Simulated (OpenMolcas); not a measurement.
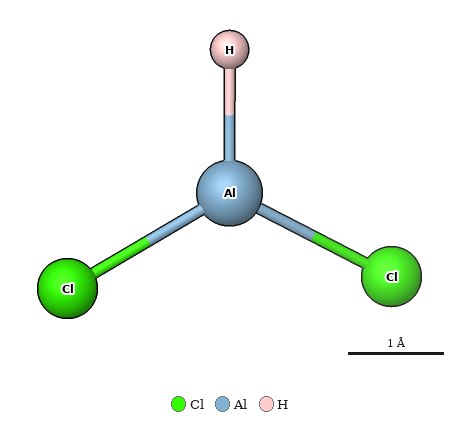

The input geometry (ball-and-stick view, seen at a tilt). Sticks mark near contacts. Bond lengths as drawn: Al–Cl 2.02 Å and Al–H 1.52 Å.

Run report: AlHCl$_{2}$ (charge +1), single-point calculation

- system: AlHCl$_{2}$, charge +1, multiplicity 2
- method: HF/STO-3G, UHF (OpenMolcas 26.06)

The geometry is that of the parent species in another charge or spin state. The geometry comes from this level: GFN2-xTB.

### Output
```
--- Start Module: gateway ---

                                              &GATEWAY

                       available to each process: 1.9 GB of memory, 1 thread

 Basis Set     1 Label: CL.STO-3G
 Basis set is read from library:.
 basistype.tbl is not found

 Basis Set     2 Label: AL.STO-3G
 Basis set is read from library:.
 basistype.tbl is not found

 Basis Set     3 Label: CL.STO-3G
 Basis set is read from library:.
 basistype.tbl is not found

 Basis Set     4 Label: H.STO-3G
 Basis set is read from library:.
 basistype.tbl is not found

++    Symmetry information:
      ---------------------

                    Character Table for C1

                             E
                    a        1  x, y, xy, Rz, z, xz, Ry, yz, Rx, I
--

++    Basis set information:
      ----------------------

      Basis set label: CL.STO-3G.........

      Electronic valence basis set:
      ------------------
      Associated Effective Charge  17.000000 au
      Associated Actual Charge     17.000000 au
      Nuclear Model: Point charge

      Shell  nPrim  nBasis  Cartesian Spherical Contaminant
         s       9       3        X
         p       6       2        X

      Basis set label: AL.STO-3G.........

      Electronic valence basis set:
      ------------------
      Associated Effective Charge  13.000000 au
      Associated Actual Charge     13.000000 au
      Nuclear Model: Point charge

      Shell  nPrim  nBasis  Cartesian Spherical Contaminant
         s       9       3        X
         p       6       2        X

      Basis set label: CL.STO-3G.........

      Electronic valence basis set:
      ------------------
      Associated Effective Charge  17.000000 au
      Associated Actual Charge     17.000000 au
      Nuclear Model: Point charge

      Shell  nPrim  nBasis  Cartesian Spherical Contaminant
         s       9       3        X
         p       6       2        X

      Basis set label: H.STO-3G.........

      Electronic valence basis set:
      ------------------
      Associated Effective Charge   1.000000 au
      Associated Actual Charge      1.000000 au
      Nuclear Model: Point charge

      Shell  nPrim  nBasis  Cartesian Spherical Contaminant
         s       3       1        X
--

++    Molecular structure info:
      -------------------------

                    ************************************************
                    **** Cartesian Coordinates / bohr, angstrom ****
                    ************************************************

     Center  Label                x              y              z                     x              y              z
        1      CL1             -2.334813       1.319974       2.611072             -1.235530       0.698500       1.381720
        2      AL2              0.140388       0.101478      -0.035224              0.074290       0.053700      -0.018640
        3      CL3             -0.228770      -3.175250      -1.969699             -0.121060      -1.680270      -1.042320
        4      H4               2.423196       1.753798      -0.606149              1.282300       0.928070      -0.320760

                    ***************************************
                    *    InterNuclear Distances / bohr    *
                    ***************************************

               1 CL1           2 AL2           3 CL3           4 H4
    1 CL1      0.000000
    2 AL2      3.822857        0.000000
    3 CL3      6.754696        3.823012        0.000000
    4 H4       5.759980        2.875296        5.760878        0.000000

                    *******************************************
                    *    InterNuclear Distances / angstrom    *
                    *******************************************

               1 CL1           2 AL2           3 CL3           4 H4
    1 CL1      0.000000
    2 AL2      2.022969        0.000000
    3 CL3      3.574431        2.023051        0.000000
    4 H4       3.048050        1.521541        3.048525        0.000000
--

            Nuclear Potential Energy            168.82664407 au

--- Stop Module: gateway /rc=_RC_ALL_IS_WELL_ ---

--- Start Module: seward ---

                                              &SEWARD

                       available to each process: 1.9 GB of memory, 1 thread

               SEWARD will generate:
                  Multipole Moment integrals up to order  2
                  Kinetic Energy integrals
                  Nuclear Attraction integrals (point charge)
                  One-Electron Hamiltonian integrals
                  Velocity integrals
                  Orbital angular momentum around ( -0.8518  -0.6165   0.2131 )
                  Velocity quadrupole around ( -0.8518  -0.6165   0.2131 )
                  Two-Electron Repulsion integrals

                   Integrals are discarded if absolute value <: 1.00E-14
                   Integral cutoff threshold is set to       <: 1.00E-16

            Nuclear Potential Energy            168.82664407 au

      Basis set specifications :
      Symmetry species         a
      Basis functions           28

--- Stop Module: seward /rc=_RC_ALL_IS_WELL_ ---

--- Start Module: scf ---

                                                &SCF

                       available to each process: 1.9 GB of memory, 1 thread

++    Input section:
      --------------

      Header of the integral files:

      Cartesian coordinates in angstrom:
      -----------------------------------------------------
      No.  Label        X            Y            Z
      -----------------------------------------------------
       1   CL1       -1.23553000   0.69850000   1.38172000
       2   AL2        0.07429000   0.05370000  -0.01864000
       3   CL3       -0.12106000  -1.68027000  -1.04232000
       4   H4         1.28230000   0.92807000  -0.32076000
      -----------------------------------------------------
      Nuclear repulsion energy =  168.82664407
--

++    Orbital specifications:
      -----------------------

      Symmetry species               1
                                     a
      Frozen orbitals                0
      Start temperature = 0.500
      End temperature   = 0.010
      Temperature Factor= 0.460
      Deleted orbitals               0
      Total number of orbitals      28
      Number of basis functions     28
--

      Molecular charge                           1.000

++    Optimization specifications:
      ----------------------------

      SCF Algorithm: Conventional USCF
      D(i)-D(i-1) density differences are used
      Number of density matrices in core                 5
      Maximum number of NDDO SCF iterations            400
      Maximum number of HF SCF iterations              400
      Threshold for SCF energy change             1.00E-10
      Threshold for density matrix                1.00E-07
      Threshold for Fock matrix                   1.00E-07
      Threshold for linear dependence             1.00E-09
      Threshold at which DIIS is turned on        1.50E-01
      Maximum depth in the DIIS procedure                5
      Maximum depth in the BFGS Hessian update          30
      Threshold at which QNR/C2DIIS is turned on  7.50E-02
      Threshold for Norm(delta) (QNR/C2DIIS)      1.00E-05
      All orbitals punched on: UHFORB
--

      Input vectors read from INPORB
      Orbital file label: *Guess orbitals

++ Convergence information
                               UHF SCF        iterations: Energy and convergence statistics

Iter     Tot. SCF        One-elec.       Two-elec.     Energy      Max Dij or  Max Fij      DNorm      TNorm      AccCon     Time
         Energy          Energy          Energy        Change      Delta Norm                                                in Sec.

 The total and one-electron energies are shifted by a value of      1000. a.u.

   1  -144.367353292  -914.013166216   600.819168859   0.00E+00    7.50E-02*   7.32E-01*    1.15E+01   1.40E+02   None         0.
   2  -147.493949513  -919.438292728   603.117699150  -3.13E+00*   3.44E-01*   1.52E-01*    4.67E+00   1.40E+02   EDIIS        0.
   3  -148.065123694  -915.452418657   598.560650899  -5.71E-01*   1.41E-01*   1.19E-01*    2.58E+00   1.40E+02   EDIIS        0.
   4  -148.414227886  -917.519507040   600.278635089  -3.49E-01*   1.24E-01*   6.07E-02*    1.20E+00   1.40E+02   EDIIS        0.
   5  -148.478155486  -916.873420445   599.568620893  -6.39E-02*   3.87E-02*   3.10E-02*    8.99E-01   1.40E+02   EDIIS        0.
   6  -148.553430703  -917.387118168   600.007043400  -7.53E-02*   7.72E-02*   2.71E-02*    1.08E+00   1.40E+02   EDIIS        0.
   7  -148.561274796  -917.208235375   599.820316514  -7.84E-03*   3.79E-02*   9.36E-03*    2.36E-01   1.40E+02   EDIIS        0.

       Fermi aufbau procedure completed!
      nOcc(alpha)=   24
      nOcc(beta) =   23

   8  -148.562272616  -917.202728799   599.813812118  -9.98E-04*   2.28E-02*   1.38E-02*    1.06E-01   1.40E+02   c2DIIS       0.
   9  -148.563104965  -917.228781516   599.839032486  -8.32E-04*   2.79E-02*   4.22E-03*    5.86E-02   1.40E+02   QNRc2DIIS    0.
  10  -148.563230257  -917.250885150   599.861010828  -1.25E-04*   1.73E-01*   3.41E-03*    3.88E-02   1.40E+02   QNRc2DIIS    0.
  11  -148.563634781  -917.385389799   599.995110954  -4.05E-04*   2.45E-02*   2.13E-03*    2.45E-01   1.40E+02   QNRc2DIIS    0.
  12  -148.563657619  -917.400113449   600.009811765  -2.28E-05*   1.19E-02*   1.09E-03*    3.65E-02   1.40E+02   QNRc2DIIS    0.
  13  -148.563667895  -917.401259153   600.010947193  -1.03E-05*   4.55E-03*   3.59E-04*    2.23E-02   1.40E+02   QNRc2DIIS    0.
  14  -148.563669383  -917.402386132   600.012072683  -1.49E-06*   9.85E-03*   3.91E-04*    7.17E-03   1.40E+02   QNRc2DIIS    0.
  15  -148.563668460  -917.405968860   600.015656335   9.23E-07*   4.62E-02*   8.82E-04*    1.60E-02   1.40E+02   QNRc2DIIS    0.
  16  -148.563659485  -917.400685728   600.010382177   8.97E-06*   2.99E-03*   7.95E-05*    7.07E-02   1.40E+02   QNRc2DIIS    0.
  17  -148.563659514  -917.401619419   600.011315840  -2.86E-08*   2.67E-03*   4.71E-05*    4.56E-03   1.40E+02   QNRc2DIIS    0.
  18  -148.563659492  -917.401289745   600.010986189   2.19E-08*   1.50E-03*   8.39E-05*    4.08E-03   1.40E+02   QNRc2DIIS    0.
  19  -148.563659474  -917.400747713   600.010444174   1.76E-08*   1.62E-03*   1.07E-04*    2.28E-03   1.40E+02   QNRc2DIIS    0.
  20  -148.563659523  -917.401430539   600.011126951  -4.85E-08*   8.46E-04*   6.59E-05*    2.48E-03   1.40E+02   QNRc2DIIS    0.
  21  -148.563659541  -917.401820363   600.011516757  -1.79E-08*   4.38E-04*   7.72E-05*    1.33E-03   1.40E+02   QNRc2DIIS    0.
  22  -148.563659546  -917.401857961   600.011554350  -5.31E-09*   1.94E-03*   6.24E-05*    6.73E-04   1.40E+02   QNRc2DIIS    0.
  23  -148.563659551  -917.401961277   600.011657661  -4.94E-09*   5.06E-05*   3.90E-06*    2.97E-03   1.40E+02   QNRc2DIIS    0.
  24  -148.563659551  -917.401950594   600.011646978  -7.48E-11    4.69E-05*   1.71E-06*    7.93E-05   1.40E+02   QNRc2DIIS    0.
  25  -148.563659551  -917.401948124   600.011644508  -1.41E-11    2.71E-06    3.62E-07*    7.35E-05   1.40E+02   QNRc2DIIS    0.
  26  -148.563659551  -917.401946908   600.011643292  -9.09E-13    6.27E-06    2.34E-07*    4.68E-06   1.40E+02   QNRc2DIIS    0.
  27  -148.563659551  -917.401946040   600.011642424  -1.14E-12    3.23E-07    9.01E-08     9.71E-06   1.40E+02   QNRc2DIIS    0.

       Convergence after  27 Iterations
--

 *****************************************************************************************************************************
 *                                             SCF/KS-DFT Program, Final results                                             *
 *                                                       Final Results                                                       *
 *****************************************************************************************************************************

::    Total SCF energy                              -1148.5636595509
      One-electron energy                           -1917.4019460402
      Two-electron energy                             600.0116424243
      Nuclear repulsion energy                        168.8266440650
      Kinetic energy (interpolated)                  1127.9263075071
      Virial theorem                                    1.0182967202
      Total spin, S(S+1)                                0.7925950311
      Total spin, S                                     0.5210754287
      Max non-diagonal density matrix element           0.0000002038
      Max non-diagonal Fock matrix element              0.0000000785

      All orbitals with orbital energies smaller than  E(LUMO)+0.5 are printed

++    Molecular orbitals:
      -------------------

      Title: UHF orbitals (alpha)

      Molecular orbitals for symmetry species 1: a

          Orbital            1         2         3         4         5         6         7         8         9        10
          Energy         -103.9918 -103.9917  -58.2460  -10.6713  -10.6712   -8.1196   -8.1193   -8.1103   -8.1100   -8.1081
          Occ. No.          1.0000    1.0000    1.0000    1.0000    1.0000    1.0000    1.0000    1.0000    1.0000    1.0000

          Orbital           11        12        13        14        15        16        17        18        19        20
          Energy           -8.1079   -5.1575   -3.3883   -3.3875   -3.3847   -1.3067   -1.2878   -0.8683   -0.7544   -0.7374
          Occ. No.          1.0000    1.0000    1.0000    1.0000    1.0000    1.0000    1.0000    1.0000    1.0000    1.0000

          Orbital           21        22        23        24        25        26        27        28
          Energy           -0.6974   -0.6945   -0.6765   -0.6749    0.0029    0.0138    0.2713    0.3051
          Occ. No.          1.0000    1.0000    1.0000    1.0000    0.0000    0.0000    0.0000    0.0000

--

      All orbitals with orbital energies smaller than  E(LUMO)+0.5 are printed

++    Molecular orbitals:
      -------------------

      Title: UHF orbitals (beta)

      Molecular orbitals for symmetry species 1: a

          Orbital            1         2         3         4         5         6         7         8         9        10
          Energy         -103.9888 -103.9887  -58.2487  -10.6673  -10.6671   -8.1102   -8.1099   -8.1062   -8.1060   -8.1017
          Occ. No.          1.0000    1.0000    1.0000    1.0000    1.0000    1.0000    1.0000    1.0000    1.0000    1.0000

          Orbital           11        12        13        14        15        16        17        18        19        20
          Energy           -8.1014   -5.1629   -3.3931   -3.3885   -3.3871   -1.2695   -1.2485   -0.7835   -0.6860   -0.6832
          Occ. No.          1.0000    1.0000    1.0000    1.0000    1.0000    1.0000    1.0000    1.0000    1.0000    1.0000

          Orbital           21        22        23        24        25        26
          Energy           -0.6732   -0.6613   -0.5829   -0.3588   -0.0098    0.0505
          Occ. No.          1.0000    1.0000    1.0000    0.0000    0.0000    0.0000

--

++    Molecular charges:
      ------------------

      Mulliken charges per centre and basis function type
      ---------------------------------------------------

                            CL1                     AL2                     CL3                     H4
                     alpha        beta       alpha        beta       alpha        beta       alpha        beta
      1s           2.9980      2.9967      2.3531      2.4995      2.9980      2.9967      0.7181      0.2399
      2px          1.9097      1.6542      1.1664      1.1750      1.9810      1.7776      0.0000      0.0000
      2pz          1.8866      1.8552      1.1070      1.1391      1.9254      1.9225      0.0000      0.0000
      2py          1.9576      1.8769      1.1517      1.1809      1.8475      1.6858      0.0000      0.0000
      Total        8.7518      8.3830      5.7782      5.9945      8.7519      8.3827      0.7181      0.2399
      Total             17.1348                 11.7727                 17.1346                  0.9579

      Charge           -0.1348                  1.2273                 -0.1346                  0.0421

      Total electronic charge=   47.000000

      Total            charge=    1.000000
--

++    Molecular orbitals:
      -------------------

      Title: Natural orbitals

      Molecular orbitals for symmetry species 1: a

          Orbital            1         2         3         4         5         6         7         8         9        10
          Energy         -103.9903 -103.9902  -58.2473  -10.6685  -10.6686   -8.1117   -8.1109   -8.1065   -8.1087   -8.1071
          Occ. No.          2.0000    2.0000    2.0000    2.0000    2.0000    2.0000    2.0000    2.0000    2.0000    2.0000

          Orbital           11        12        13        14        15        16        17        18        19        20
          Energy           -8.1069   -5.1599   -3.3307   -3.3903   -3.3822   -1.2597   -0.7806   -0.6818   -0.6681   -1.3285
          Occ. No.          2.0000    2.0000    2.0000    2.0000    2.0000    2.0000    2.0000    2.0000    2.0000    2.0000

          Orbital           21        22        23        24        25        26        27        28
          Energy           -0.6925   -0.6664   -0.7633   -0.5355    0.1182    0.2700   -0.0035    0.2352
          Occ. No.          1.9999    1.9963    1.9823    1.0000    0.0177    0.0037    0.0001    0.0000

--

++    Molecular properties:
      ---------------------

      Charge (e):
                      =    1.0000
      Dipole Moment (debye):
      Origin of the operator (angstrom)=   -0.4508   -0.3262    0.1128
                   X=  3.2585E+00               Y=  2.3558E+00               Z= -8.1688E-01           Total=  4.1030E+00
      Center of Charge (angstrom)
                     X=    0.22763715               Y=    0.16423617               Z=   -0.05731047
      Quadrupole Moment (debye*angstrom):
      Origin of the operator (angstrom)=   -0.4508   -0.3262    0.1128
                  XX= -2.8086E+01              XY=  2.5235E+00              XZ=  6.2549E-01              YY= -3.0852E+01
                  YZ= -2.7433E+00              ZZ= -3.1851E+01
      In traceless form (debye*angstrom)
                  XX=  3.2653E+00              XY=  3.7852E+00              XZ=  9.3824E-01              YY= -8.8327E-01
                  YZ= -4.1150E+00              ZZ= -2.3821E+00
--

--- Stop Module: scf /rc=_RC_ALL_IS_WELL_ ---
--- Module scf spent 1 second ---

.##################.
.# Happy landing! #.
.##################.

    Timing: Wall=1.96 User=1.52 System=0.44
```

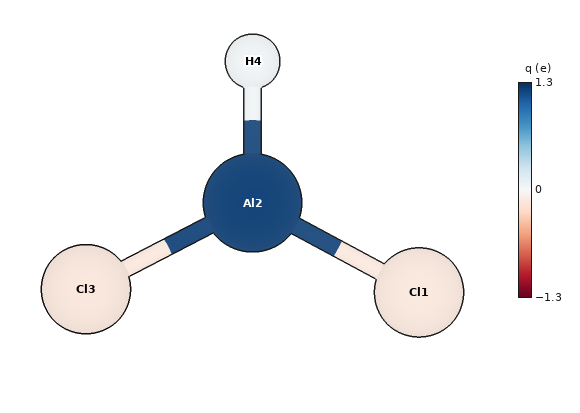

Mulliken charges, as the colour of each atom (ball-and-stick view, seen on its broad side; atoms are numbered from 1 in the order of the input). By element: Cl −0.13, Al +1.23 and H +0.04 e.

This output came from the following input.

### The input
```
* AlCl2H Hartree-Fock

&GATEWAY
 BasLib=$CurrDir
 Coord
 4
 angstrom
 Cl      -1.235530       0.698500       1.381720
 Al       0.074290       0.053700      -0.018640
 Cl      -0.121060      -1.680270      -1.042320
 H        1.282300       0.928070      -0.320760
 Basis=STO-3G
 Group=NoSym

&SEWARD

&SCF
 UHF
 Charge=1
 Spin=2
 Thresholds=1e-10 1e-07 1e-07 1e-05
 PrOrbitals=1 1
```

Run as:
```bash
export MOLCAS_MEM=1860
pymolcas job.inp > job.log
```

### Summary

| quantity | value |
| --- | --- |
| outcome | converged |
| total energy | −1148.563660 hartree |
| basis functions | 28 |
| ⟨S²⟩ | 0.793 |
| hardware | 1 thread of Arm Neoverse V1, 24 GiB of memory available, shared host |
| wall time | 2.2 s |
| peak memory | 0.37 GiB |

### Remarks

The record of the run, not the program, notes: the Hartree-Fock reference is not the lowest state of its kind.
